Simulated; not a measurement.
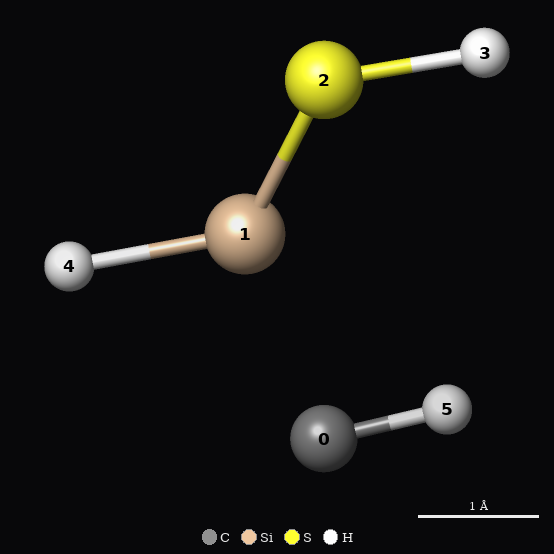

Starting geometry of the run. Atoms are numbered from 0, in the order of the input.

The calculation was set up as follows.

```yaml
crystal:
  periodic: [false, false, false]
  atoms:
    - {symbol: C, position_ang: [1.412664, 0.390798, 1.341682]}
    - {symbol: Si, position_ang: [-0.155616, 0.535341, -0.266523]}
    - {symbol: S, position_ang: [-1.210717, -0.458989, -1.124065]}
    - {symbol: H, position_ang: [-1.263842, -1.799682, -0.901983]}
    - {symbol: H, position_ang: [-0.077671, 2.008941, -0.490794]}
    - {symbol: H, position_ang: [1.311658, -0.658300, 1.454782]}
basis:
  gaussian: {orbitals: def2-SVPD}
total_charge: -1
hamiltonian: {xc: pbe, dispersion: d4}
relax: {f_tol: 0.03, max_steps: 250}
```

Command:

```sh
dft run in.yaml --threads 2 --pin off --events-out ev --progress --plain --max-ram 4352MiB
```

Output (its end):

```
mean field -19781.06349192 eV, -726.9406752416 hartree, gradient 2.1e-5 eV, S^2 0.000000; 1 other end points of the search recorded, 0 dependent functions left out
the calculation of the forces begins
reference -19781.06353790 eV, -726.9406769315 hartree; 20, 20 occupied and 75, 75 virtual orbitals, 859 factors
Total energy: -19781.21720532 eV, -726.9463241049 hartree
Atom 0 at     1.257963     0.320100     1.200146 Å, force     0.002740     0.000254     0.002692 eV/Å
Atom 1 at     0.102928     0.616289    -0.023118 Å, force    -0.005200    -0.005467    -0.003756 eV/Å
Atom 2 at    -1.441326    -0.489276    -1.349275 Å, force     0.001584     0.000421     0.001274 eV/Å
Atom 3 at    -1.164951    -1.713126    -0.820944 Å, force    -0.001272     0.000605    -0.001266 eV/Å
Atom 4 at    -0.154286     2.002771    -0.566643 Å, force     0.000764     0.003034     0.000047 eV/Å
Atom 5 at     1.416148    -0.718648     1.572933 Å, force     0.001384     0.001153     0.001009 eV/Å
Dipole moment:    -0.626210    -0.334753    -0.561324 e Å
```

Timing: the run behind this (6 atoms in its input) took 15 s on 2 threads of Arm Neoverse V1. The host was shared, and the program was a development build.
